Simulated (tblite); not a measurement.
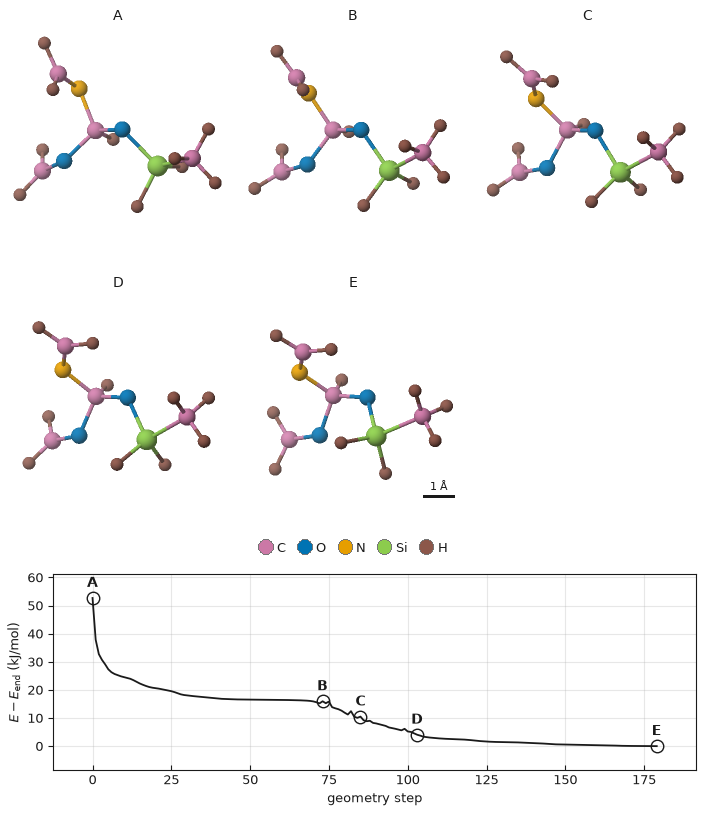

Frames of a relaxation of C4H10NO2Si (multiplicity 2), marked on the history of the run. The picture is a ball-and-stick view, seen at a tilt.

All numbers below come from GFN2-xTB geometry optimisation, gas phase in tblite. 

**Describe the path.**

The largest move after the best rigid fit is that of an H atom, 1.81 Å. By element the largest moves are H 1.81 Å, O 1.04 Å, N 0.93 Å, C 0.82 Å, Si 0.60 Å. Some distances before and after: C–N 1.499 → 1.437 Å, C–O 1.421 → 1.361 Å, C–O 1.439 → 1.397 Å, C–Si 1.852 → 1.893 Å. Among the angles between lasting bonds that change: O–Si–C 113.2° → 101.2°, C–N–C 111.2° → 121.5°, O–C–N 113.9° → 108.0°. Among other motions, groups turn about C–O by about 105°, C–N by about 65°. Over 179 geometry steps the energy falls by 52.7 kJ/mol. Cost: 1.4 s on 1 thread of Arm Neoverse V1 (shared host). From step 0 to 73: an H atom moves most (0.58 Å), energy −36.7 kJ/mol. From step 73 to 85: an H atom moves most (0.53 Å), energy −5.45 kJ/mol. From step 85 to 103: an H atom moves most (0.40 Å), energy −6.45 kJ/mol. From step 103 to 179: an H atom moves most (0.79 Å), energy −4.05 kJ/mol.

| step | E − E(0), kJ/mol |
| --- | --- |
| 0 | 0.00 |
| 1 | -14.86 |
| 2 | -19.97 |
| 3 | -22.02 |
| 4 | -23.59 |
| 5 | -25.37 |
| 6 | -26.41 |
| 7 | -27.04 |
| 8 | -27.47 |
| 9 | -27.86 |
| 10 | -28.15 |
| 19 | -31.91 |
| 28 | -34.27 |
| 37 | -35.45 |
| 46 | -36.09 |
| 54 | -36.19 |
| 63 | -36.32 |
| 72 | -37.50 |
| 81 | -41.45 |
| 90 | -44.62 |
| 99 | -46.54 |
| 108 | -49.76 |
| 117 | -50.32 |
| 126 | -51.13 |
| 135 | -51.38 |
| 143 | -51.78 |
| 152 | -52.18 |
| 161 | -52.37 |
| 170 | -52.62 |
| 179 | -52.70 |
